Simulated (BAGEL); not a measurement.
# RI-MP2/def2-SVPD (density fitting with qzvpp-jkfit) run of SiPH5 (SMILES [SiH3]P)

Aim: the energy change on altering one bond length of SiPH5 at RI-MP2/def2-SVPD (density fitting with qzvpp-jkfit), from 2 runs. 

The calculation is run with BAGEL 1.2.2.

1 further run of the same task is left out (set aside as unsound or not needed).

## Step 1: Starting point

SiPH5: 7 atoms, total charge 0, spin state singlet. SMILES: `[SiH3]P`. The coordinates come from a GFN2-xTB relaxation.

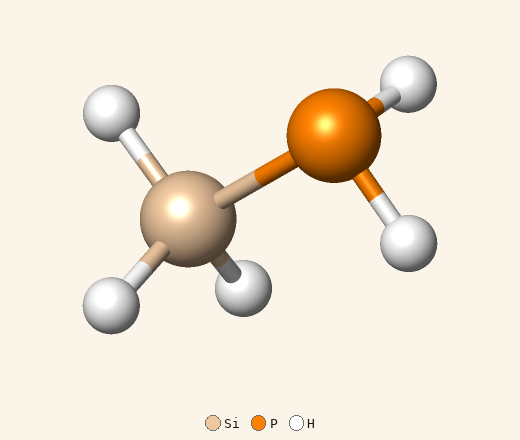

Viewed from a chosen angle; silicon light orange, phosphorus orange, hydrogen white.

## Step 2: The energy at RI-MP2/def2-SVPD (density fitting with qzvpp-jkfit)

Input file calc.json:

```json
{ "bagel" : [

{
  "title" : "molecule",
  "basis" : "def2-svpd.json",
  "df_basis" : "qzvpp-jkfit",
  "angstrom" : true,
  "geometry" : [
    { "atom" : "Si", "xyz" : [      -0.640830,      -0.361550,      -0.395920 ] },
    { "atom" : "P", "xyz" : [       1.061310,      -0.009120,       1.007680 ] },
    { "atom" : "H", "xyz" : [      -1.825500,      -0.602940,       0.426340 ] },
    { "atom" : "H", "xyz" : [      -0.298920,      -1.544330,      -1.184630 ] },
    { "atom" : "H", "xyz" : [      -0.890510,       0.768910,      -1.293660 ] },
    { "atom" : "H", "xyz" : [       0.664680,       1.260240,       1.387120 ] },
    { "atom" : "H", "xyz" : [       1.929760,       0.488790,       0.053060 ] }
  ]
},

{
  "title" : "hf"
},

{
  "title" : "mp2",
  "ncore" : 10
}

]}
```

The basis set def2-SVPD is read from a file made from the Basis Set Exchange's data (not shown).

On the command line:

```bash
BAGEL_NUM_THREADS=1 BAGEL calc.json > calc.out
```

The log of the run:

```text
* using 1 threads per process

  ===============================================================
  ===============================================================

  *** Geometry ***

  { "atom" : "Si", "xyz" : [     -1.210993,     -0.683230,     -0.748180 ] },
  { "atom" : "P", "xyz" : [      2.005585,     -0.017234,      1.904239 ] },
  { "atom" : "H", "xyz" : [     -3.449695,     -1.139391,      0.805666 ] },
  { "atom" : "H", "xyz" : [     -0.564877,     -2.918361,     -2.238626 ] },
  { "atom" : "H", "xyz" : [     -1.682820,      1.453029,     -2.444663 ] },
  { "atom" : "H", "xyz" : [      1.256063,      2.381508,      2.621277 ] },
  { "atom" : "H", "xyz" : [      3.646718,      0.923679,      0.100269 ] },

  Number of auxiliary basis functions:      346

  Since a DF basis is specified, we compute 2- and 3-index integrals:
    o Being stored without compression. Storage requirement is 0.021 GB

  Number of basis functions:       88
  Number of electrons      :       34

    * METHOD: MOLECULE                             0.10

  *** RHF ***

  === Nuclear Repulsion ===
    91.5029754670

      * DIIS with orbital gradients will be used.

  === RHF iteration (def2-svpd.json) ===
      0       -632.33174918          0.00849482           0.04
      1       -632.37423016          0.00274067           0.04
      2       -632.37914368          0.00071389           0.04
      3       -632.37942069          0.00016303           0.04
      4       -632.37944540          0.00002809           0.04
      5       -632.37944612          0.00000613           0.04
      6       -632.37944615          0.00000170           0.04
      7       -632.37944615          0.00000053           0.04
      8       -632.37944615          0.00000011           0.04
      9       -632.37944615          0.00000003           0.04
     10       -632.37944615          0.00000001           0.04
     11       -632.37944615          0.00000000           0.04
    * SCF iteration converged.

    * Permanent dipole moment:
           (    0.119514,    -0.211062,     0.234356) a.u.

    * METHOD: HF                                   0.53

  *** RHF ***

  === Nuclear Repulsion ===
    91.5029754670

      * DIIS with orbital gradients will be used.

  === RHF iteration (def2-svpd.json) ===
      0       -632.37944615          0.00000000           0.03
    * SCF iteration converged.

    * Permanent dipole moment:
           (    0.119514,    -0.211062,     0.234356) a.u.

  === DF-MP2 calculation ===

    * freezing 10 orbitals
    * 3-index integral transformation done
    * assembly done

      MP2 correlation energy:   -0.2430945910      0.02

      MP2 total energy:       -632.6225407401

    * METHOD: MP2                                  0.09

  ===============================================================
```

Run time: 0.91 s. Hardware: 1 thread of Arm Neoverse V2, shared host.

## Step 3: The distorted shape, same level

Input file job.json:

```json
{ "bagel" : [

{
  "title" : "molecule",
  "basis" : "def2-svpd.json",
  "df_basis" : "qzvpp-jkfit",
  "angstrom" : true,
  "geometry" : [
    { "atom" : "Si", "xyz" : [      -0.323532,      -1.377020,      -0.699467 ] },
    { "atom" : "P", "xyz" : [       1.378608,      -1.024590,       0.704133 ] },
    { "atom" : "H", "xyz" : [      -1.508202,      -1.618410,       0.122793 ] },
    { "atom" : "H", "xyz" : [       0.018378,      -2.559800,      -1.488177 ] },
    { "atom" : "H", "xyz" : [      -0.573212,      -0.246560,      -1.597207 ] },
    { "atom" : "H", "xyz" : [       0.664680,       1.260240,       1.387120 ] },
    { "atom" : "H", "xyz" : [       2.247058,      -0.526680,      -0.250487 ] }
  ]
},

{
  "title" : "hf"
},

{
  "title" : "mp2",
  "ncore" : 10
}

]}
```

The basis set def2-SVPD is read from a file made from the Basis Set Exchange's data (not shown).

On the command line:

```bash
BAGEL_NUM_THREADS=1 BAGEL job.json > job.out
```

The log of the run:

```text
* using 1 threads per process

  ===============================================================
  ===============================================================

  *** Geometry ***

  { "atom" : "Si", "xyz" : [     -0.611387,     -2.602191,     -1.321801 ] },
  { "atom" : "P", "xyz" : [      2.605192,     -1.936194,      1.330619 ] },
  { "atom" : "H", "xyz" : [     -2.850089,     -3.058352,      0.232045 ] },
  { "atom" : "H", "xyz" : [      0.034729,     -4.837321,     -2.812247 ] },
  { "atom" : "H", "xyz" : [     -1.083214,     -0.465931,     -3.018284 ] },
  { "atom" : "H", "xyz" : [      1.256063,      2.381508,      2.621277 ] },
  { "atom" : "H", "xyz" : [      4.246324,     -0.995281,     -0.473352 ] },

  Number of auxiliary basis functions:      346

  Since a DF basis is specified, we compute 2- and 3-index integrals:
    o Being stored without compression. Storage requirement is 0.021 GB

  Number of basis functions:       88
  Number of electrons      :       34

    * METHOD: MOLECULE                             0.10

  *** RHF ***

  === Nuclear Repulsion ===
    88.2109487129

      * DIIS with orbital gradients will be used.

  === RHF iteration (def2-svpd.json) ===
      0       -632.20118033          0.00823280           0.04
      1       -632.24258559          0.00263372           0.04
      2       -632.24770707          0.00100839           0.04
      3       -632.24831778          0.00019654           0.04
      4       -632.24836519          0.00006876           0.04
      5       -632.24837253          0.00002741           0.04
      6       -632.24837398          0.00001335           0.04
      7       -632.24837442          0.00000395           0.04
      8       -632.24837445          0.00000130           0.04
      9       -632.24837445          0.00000039           0.04
     10       -632.24837445          0.00000012           0.04
     11       -632.24837445          0.00000005           0.04
     12       -632.24837445          0.00000002           0.04
     13       -632.24837445          0.00000001           0.04
    * SCF iteration converged.

    * Permanent dipole moment:
           (   -0.018605,     0.448250,     0.557414) a.u.

    * METHOD: HF                                   0.60

  *** RHF ***

  === Nuclear Repulsion ===
    88.2109487129

      * DIIS with orbital gradients will be used.

  === RHF iteration (def2-svpd.json) ===
      0       -632.24837445          0.00000000           0.04
    * SCF iteration converged.

    * Permanent dipole moment:
           (   -0.018605,     0.448251,     0.557414) a.u.

  === DF-MP2 calculation ===

    * freezing 10 orbitals
    * 3-index integral transformation done
    * assembly done

      MP2 correlation energy:   -0.2562648334      0.02

      MP2 total energy:       -632.5046392842

    * METHOD: MP2                                  0.10

  ===============================================================
```

Run time: 0.97 s. Hardware: 1 thread of Arm Neoverse V2, shared host.

## Step 4: Summary of results

Level: RI-MP2/def2-SVPD (density fitting with qzvpp-jkfit), 10 core orbitals frozen.

| quantity | value |
| --- | --- |
| first shape: total energy | -632.62254 Eh |
| first shape: correlation energy (10 core orbitals frozen) | -243.1 mEh |
| distorted shape: total energy | -632.50464 Eh |
| distorted shape: correlation energy (10 core orbitals frozen) | -256.3 mEh |
| energy change with the P2–H6 bond stretched from 1.383 to 2.489 Å | 3.208 eV |

One bond (distorted shape) is far stretched, which a spin-restricted single reference describes badly; perturbation theory on it can break down and give far too much correlation. With the P2–H6 bond stretched from 1.383 to 2.489 Å the energy rises by 3.21 eV (74 kcal/mol). The first shape isn't relaxed at this level, so the change isn't measured from a minimum. A restricted reference can't describe the breaking bond well at this length.
